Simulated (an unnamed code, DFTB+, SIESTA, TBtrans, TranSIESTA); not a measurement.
## ethenedithiolate between two Pt chains (relaxed at zero bias, lead layers held): electron transport

Which level of theory is enough for the transmission of ethenedithiolate between two Pt chains (relaxed at zero bias, lead layers held)? The current runs along the third cell vector; the first and last atoms are layers of the leads.

Calculated with SIESTA 5.4.2, the unnamed code, TranSIESTA 5.4.2, TBtrans 5.4.2 and DFTB+ 25.1; PBE, numerical atomic orbitals (DZP), PseudoDojo norm-conserving files converted to PSML; other levels are named step by step, in the first sound run; inputs show where later runs differ.

## 1. Set-up

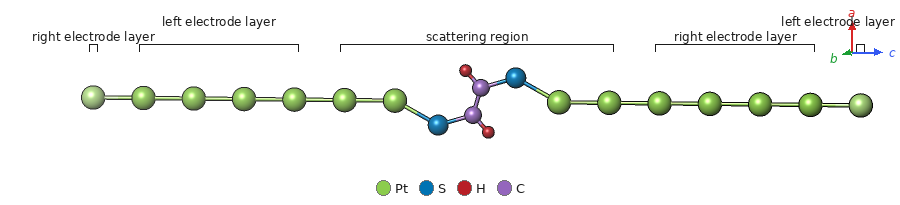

Start, viewed from the side, with the c axis across the page; platinum green, sulfur blue, hydrogen red, carbon purple. Some periodic images of atoms are drawn too.

The cell holds 18 atoms: 12 Pt, 2 S, 2 H and 2 C. Its edges and angles: a = 9.389 Å, b = 9.000 Å, c = 34.225 Å, α = 90.0°, β = 90.0°, γ = 90.0°. Regions: left electrode layer, 4 atoms (4 Pt); scattering region, 10 atoms (4 Pt, 2 S, 2 H and 2 C); right electrode layer, 4 atoms (4 Pt). Vacuum lies along a and b. The structure's axis is c.

## 2. Relaxing the channel

The cell was put together by a script, and a conductance hangs on how the channel binds, so the channel relaxes first, in a cell of fixed length. The input lists the atoms that are held; the electrode layers are among them, since they must match the electrode run.

RELAX.fdf

```
SystemLabel RELAX
NumberOfAtoms 18
NumberOfSpecies 4
%block ChemicalSpeciesLabel
  1 78 Pt
  2 16 S
  3 1 H
  4 6 C
%endblock ChemicalSpeciesLabel
LatticeConstant 1.0 Ang
%block LatticeVectors
  9.389356 0.000000 0.000000
  0.000000 9.000000 0.000000
  0.000000 0.000000 34.225454
%endblock LatticeVectors
AtomicCoordinatesFormat Ang
%block AtomicCoordinatesAndAtomicSpecies
  4.694678 4.500000 1.200000 1
  4.694678 4.500000 3.600000 1
  4.694678 4.500000 6.000000 1
  4.694678 4.500000 8.400000 1
  4.694678 4.500000 10.800000 1
  4.694678 4.500000 13.200000 1
  3.567219 4.500004 15.261877 2
  6.139356 4.500004 16.570689 3
  4.052535 4.500004 16.923354 4
  5.336822 4.500003 17.302100 4
  3.250001 4.500004 17.654766 3
  5.822137 4.500004 18.963577 2
  4.694678 4.500000 21.025454 1
  4.694678 4.500000 23.425454 1
  4.694678 4.500000 25.825454 1
  4.694678 4.500000 28.225454 1
  4.694678 4.500000 30.625454 1
  4.694678 4.500000 33.025454 1
%endblock AtomicCoordinatesAndAtomicSpecies
XC.Functional GGA
XC.Authors PBE
PAO.BasisSize DZP
PAO.EnergyShift 0.01 Ry
PAO.SplitNorm 0.15
Mesh.Cutoff 300 Ry
ElectronicTemperature 800 K
Spin non-polarized
MaxSCFIterations 100
SCF.MustConverge false
SCF.DM.Tolerance 0.0002
SCF.H.Tolerance 0.002 eV
SCF.Mixer.Method Pulay
SCF.Mixer.Weight 0.1
SCF.Mixer.History 10
WriteMullikenPop 1
%block kgrid.MonkhorstPack
  1 0 0 0.0
  0 1 0 0.0
  0 0 3 0.0
%endblock kgrid.MonkhorstPack
MD.TypeOfRun Broyden
MD.Steps 40
MD.MaxForceTol 0.05 eV/Ang
MD.MaxDispl 0.15 Ang
Geometry.Must.Converge false
WriteForces true
WriteMDXmol true
%block Geometry.Constraints
  atom [1 -- 4]
  atom [15 -- 18]
%endblock Geometry.Constraints
```

Command:

```sh
> OMP_NUM_THREADS=1 mpirun -n 2 siesta RELAX.fdf > relax.out
```

The program printed:

```text
[set-up: chosen lines alone; mixer, timer, moment and ruler lines and repeats of a warning are left out throughout]
                           *  WELCOME TO SIESTA  *
reinit: Reading from file RELAX.fdf
reinit: System Label: RELAX
Semicore shell(s) with  8 electrons included in the valence for Pt
%block PAO.Basis                 # Define Basis set
# WARNING: This information might be incomplete!
Pt                    5                    # Species label, number of l-shells
 n=5   0   1                         # n, l, Nzeta
   2.496
   1.000
 n=6   0   2                         # n, l, Nzeta
   6.393      4.658
   1.000      1.000
 n=5   1   1                         # n, l, Nzeta
   2.949
   1.000
 n=6   1   1                         # n, l, Nzeta
   6.393
   1.000
 n=5   2   2                         # n, l, Nzeta
   4.859      3.270
   1.000      1.000
S                     2                    # Species label, number of l-shells
 n=3   0   2                         # n, l, Nzeta
   4.449      3.085
   1.000      1.000
 n=3   1   2 P   1                   # n, l, Nzeta, Polarization, NzetaPol
   5.501      3.851
   1.000      1.000
H                     1                    # Species label, number of l-shells
 n=1   0   2 P   1                   # n, l, Nzeta, Polarization, NzetaPol
   5.233      3.529
   1.000      1.000
C                     2                    # Species label, number of l-shells
 n=2   0   2                         # n, l, Nzeta
   4.484      3.048
   1.000      1.000
 n=2   1   2 P   1                   # n, l, Nzeta, Polarization, NzetaPol
   5.436      3.692
   1.000      1.000
%endblock PAO.Basis
siesta: System type = chain
initatomlists: Number of atoms, orbitals, and projectors:     18   290   446
redata: Spin configuration                          = none
redata: Mesh Cutoff                                 =   300.0000 Ry
redata: Max. number of SCF Iter                     =      100
Total number of electrons:   238.000000
siesta: k-grid: Number of k-points = 2
  [ 1 -- 4 ]
  [ 15 -- 18 ]
                        Begin Broyden opt. move =      0
Attempting to read DM from file... Failed...
InitMesh: MESH = 100 x 96 x 360 = 3456000
InitMesh: Mesh cutoff (required, used) =   300.000   305.780 Ry
[...]
iscf     Eharris(eV)        E_KS(eV)     FreeEng(eV)     dDmax    Ef(eV) dHmax(eV)
   scf:    1   -43073.764724   -43392.217146   -43392.764388  1.927520 -1.701545 40.165601
   scf:    2   -41253.638908   -42830.386387   -42830.729432  2.067405 -2.244574114.612312
   scf:    3   -42661.307899   -43400.145228   -43400.647848  1.685517 -2.844140 50.339004
   scf:    4   -43398.731681   -43496.629201   -43496.986742  0.900191 -3.612325 25.293816
   scf:    5   -43546.292279   -43532.659534   -43532.973752  0.438019 -3.943450  8.765056
   scf:    6   -43538.811297   -43538.831918   -43539.176827  0.254369 -4.338669  7.338814
   scf:    7   -43523.024336   -43533.791851   -43534.246727  0.378231 -5.003036 12.897678
   scf:    8   -43540.476131   -43542.007163   -43542.387707  0.177373 -5.025883  3.432051
   scf:    9   -43490.596325   -43526.961696   -43527.397385  0.221208 -5.011902 15.657642
   scf:   10   -43544.483081   -43537.310735   -43537.717541  0.112021 -5.029245  7.979100
   scf:   11   -43544.155277   -43542.726224   -43543.110901  0.099360 -5.035068  1.757244
   scf:   12   -43542.402689   -43542.787007   -43543.182192  0.032013 -5.039303  1.999204
[... 244 or more further cycles, with the geometry moves between them ...]
   scf:   12   -43544.128837   -43544.128810   -43544.556256  0.000336 -5.014515  0.034439
   scf:   13   -43544.128658   -43544.128774   -43544.556340  0.000545 -5.014639  0.002009
   scf:   14   -43544.128782   -43544.128778   -43544.556341  0.000061 -5.014664  0.000978
SCF Convergence by DM+H criterion
max |DM_out - DM_in|         :     0.0000612647
max |H_out - H_in|      (eV) :     0.0009780534
SCF cycle converged after 14 iterations
[...]
siesta: E_KS(eV) =           -43544.1288
[...]
Max    0.054625    constrained
[...]
Begin Broyden opt. move =     21
[...]
InitMesh: MESH = 100 x 96 x 360 = 3456000
InitMesh: Mesh cutoff (required, used) =   300.000   305.780 Ry
[...]
iscf     Eharris(eV)        E_KS(eV)     FreeEng(eV)     dDmax    Ef(eV) dHmax(eV)
   scf:    1   -43544.129109   -43544.127965   -43544.554828  0.002426 -5.015345  0.149194
   scf:    2   -43525.857556   -43538.060916   -43538.513823  0.120600 -5.001134  8.716632
   scf:    3   -43544.305743   -43544.128206   -43544.556128  0.120103 -5.014659  0.082164
   scf:    4   -43544.127421   -43544.128445   -43544.555850  0.002181 -5.014562  0.122247
   scf:    5   -43544.128679   -43544.129080   -43544.556283  0.001627 -5.014534  0.067405
   scf:    6   -43544.128803   -43544.129071   -43544.556549  0.001120 -5.014606  0.005981
   scf:    7   -43544.129087   -43544.129080   -43544.556551  0.000103 -5.014575  0.003743
   scf:    8   -43544.129088   -43544.129084   -43544.556553  0.000066 -5.014582  0.002143
   scf:    9   -43544.129080   -43544.129083   -43544.556553  0.000050 -5.014592  0.001544
SCF Convergence by DM+H criterion
max |DM_out - DM_in|         :     0.0000495395
max |H_out - H_in|      (eV) :     0.0015439169
SCF cycle converged after 9 iterations
[...]
siesta: E_KS(eV) =           -43544.1291
[...]
Max    0.047182    constrained
[...]
outcoor: Relaxed atomic coordinates (Ang):
[...]
siesta: Final energy (eV):
siesta:  Band Struct. =   -7595.970494
siesta:       Kinetic =   12665.363300
siesta:       Hartree =   32943.149896
siesta:         Edftu =       0.000000
siesta:       Eso     =       0.000000
siesta:    Ext. field =       0.000000
siesta:         Exch. =   -7560.233062
siesta:         Corr. =    -479.726064
siesta:     Bulk bias =       0.000000
siesta:   Exch.-corr. =   -8039.959126
siesta:  Ion-electron =  -80308.054742
siesta:       Ion-ion =    -804.628411
siesta:       Ekinion =       0.000000
siesta: D3 dispersion =       0.000000
siesta:         Total =  -43544.129083
siesta:         Fermi =      -5.014592
siesta: Atomic forces (eV/Ang):
siesta:      1   -0.063153   -0.000000    0.118939
siesta:      2   -0.027893    0.000000    0.100514
siesta:      3   -0.125001    0.000000    0.114759
siesta:      4    0.240294    0.000001    0.531614
siesta:      5   -0.047182   -0.000000   -0.012441
siesta:      6   -0.027420    0.000000    0.021267
siesta:      7   -0.016040    0.000002    0.014533
siesta:      8    0.007229   -0.000001   -0.017462
siesta:      9    0.004684    0.000001   -0.015798
siesta:     10   -0.004622    0.000001    0.016373
siesta:     11   -0.007205   -0.000002    0.017312
siesta:     12    0.015604    0.000001   -0.014287
siesta:     13    0.028085    0.000001   -0.021232
siesta:     14    0.046714   -0.000000    0.012365
siesta:     15   -0.240134    0.000000   -0.532354
siesta:     16    0.124984    0.000000   -0.115544
siesta:     17    0.027921    0.000000   -0.100490
siesta:     18    0.063142   -0.000000   -0.118172
siesta: ----------------------------------------
siesta:    Tot    0.000009    0.000004   -0.000104
[...]
WARNING: BASIS_ENTHALPY and BASIS_HARRIS_ENTHALPY files are deprecated. They will be removed in future releases.
[...]
Mulliken Atomic Populations:
Atom #   charge [q] valence [e]  Species
     1    -0.006350   18.006350  Pt
     2     0.005014   17.994986  Pt
     3    -0.020326   18.020326  Pt
     4    -0.014774   18.014774  Pt
     5    -0.010101   18.010101  Pt
     6    -0.036825   18.036825  Pt
     7     0.054855    5.945145  S
     8    -0.190758    1.190758  H
     9     0.219271    3.780729  C
    10     0.219272    3.780728  C
    11    -0.190755    1.190755  H
    12     0.054860    5.945140  S
    13    -0.036769   18.036769  Pt
    14    -0.009987   18.009987  Pt
    15    -0.014740   18.014740  Pt
    16    -0.020391   18.020391  Pt
    17     0.004907   17.995093  Pt
    18    -0.006404   18.006404  Pt
--------------------
 Total    -0.000000
[...]
Job completed
Job completed
```

It took 14 min on 2 MPI ranks of Intel Xeon Platinum 8559C (Emerald Rapids), shared host; peak memory 0.92 GiB.

The steps of the relaxation:

```csv
step,energy less that of the first step (eV)
1,0.0000
2,-0.2904
3,-0.4026
4,-0.4916
5,-0.5900
6,-0.7474
7,-0.7928
8,-0.8545
9,-0.8702
10,-0.5606
11,-1.0302
12,-0.9948
13,-1.0328
14,-1.0350
15,-1.0545
16,-1.0897
17,-1.1161
18,-1.1404
19,-1.1296
20,-1.1396
21,-1.1443
```

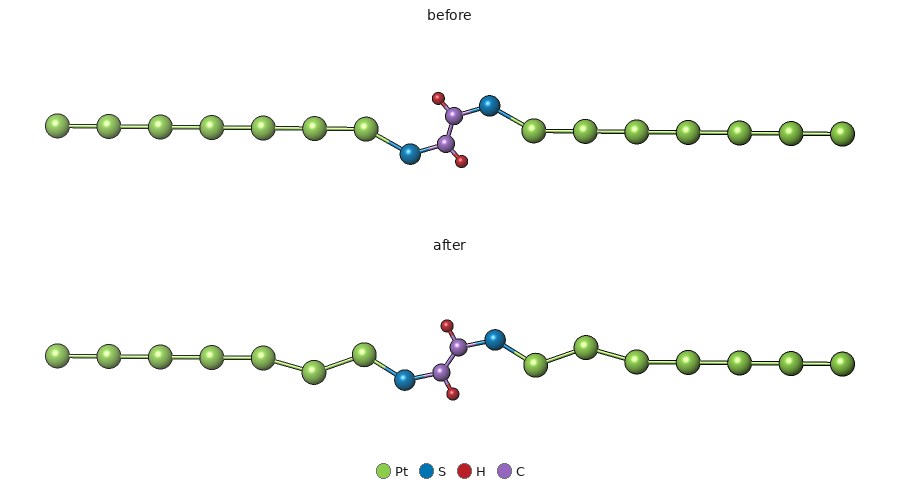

Before and after, at one scale.

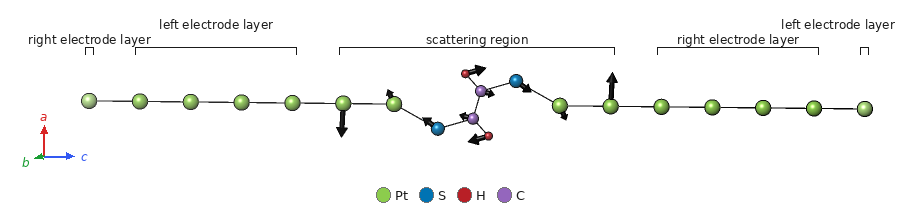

Displacements in the relaxation, exaggerated; the longest in the cell stands for 0.64 Å. Some periodic images of atoms are drawn too.

The atoms that moved most (Å):

```csv
atom,dx,dy,dz,length
Pt14,0.635,0.000,0.034,0.636
Pt5,-0.635,0.000,-0.034,0.636
H8,0.118,0.000,0.408,0.425
H11,-0.118,0.000,-0.408,0.425
S12,-0.182,0.000,0.254,0.313
S7,0.182,0.000,-0.254,0.313
C10,-0.057,0.000,0.214,0.222
C9,0.057,0.000,-0.214,0.222
```

The relaxed structure:

```cif
data_structure
_symmetry_space_group_name_H-M 'P 1'
_symmetry_Int_Tables_number 1
_cell_length_a 9.3894
_cell_length_b 9.0000
_cell_length_c 34.2255
_cell_angle_alpha 90.000
_cell_angle_beta 90.000
_cell_angle_gamma 90.000
_cell_volume 2892.19
loop_
_atom_site_label
_atom_site_type_symbol
_atom_site_fract_x
_atom_site_fract_y
_atom_site_fract_z
_atom_site_occupancy
Pt1 Pt 0.50000 0.50000 0.03506 1
Pt2 Pt 0.50000 0.50000 0.10518 1
Pt3 Pt 0.50000 0.50000 0.17531 1
Pt4 Pt 0.50000 0.50000 0.24543 1
Pt5 Pt 0.43235 0.50000 0.31455 1
Pt6 Pt 0.52130 0.50000 0.38311 1
S7 S 0.39931 0.50000 0.43850 1
H8 H 0.66647 0.50000 0.49608 1
C9 C 0.43766 0.50000 0.48821 1
C10 C 0.56234 0.50000 0.51179 1
H11 H 0.33352 0.50000 0.50392 1
S12 S 0.60068 0.50000 0.56150 1
Pt13 Pt 0.47869 0.50000 0.61689 1
Pt14 Pt 0.56766 0.50000 0.68545 1
Pt15 Pt 0.50000 0.50000 0.75457 1
Pt16 Pt 0.50000 0.50000 0.82469 1
Pt17 Pt 0.50000 0.50000 0.89482 1
Pt18 Pt 0.50000 0.50000 0.96494 1
```

This step gave:

| Quantity | Value |
| --- | --- |
| free energy | -43544.5566 eV |
| Fermi energy | -5.015 eV |
| orbitals | 290 |
| largest force component on a free atom | 0.04718 eV/Å |
| geometry steps | 22 |

The path lists 21 of the run's 22 geometries; the energy of the last one is missing from the table. From the first geometry to the last the energy changes by -1.14 eV.

(Part 1 of 5 ends here.)

[Logs are printed without paths, hosts, clocks, repeated set-up lines and the standing remarks that a program may print on its own settings, such as how far it seeks lower states.]

[Hosts, paths, dates, database ids (printed as entryN), source tags and the programs' standing remarks are cut or masked in the printed files.]

[The hand estimate by Mott's formula is printed only where it lies within 25 % of the full integral.]
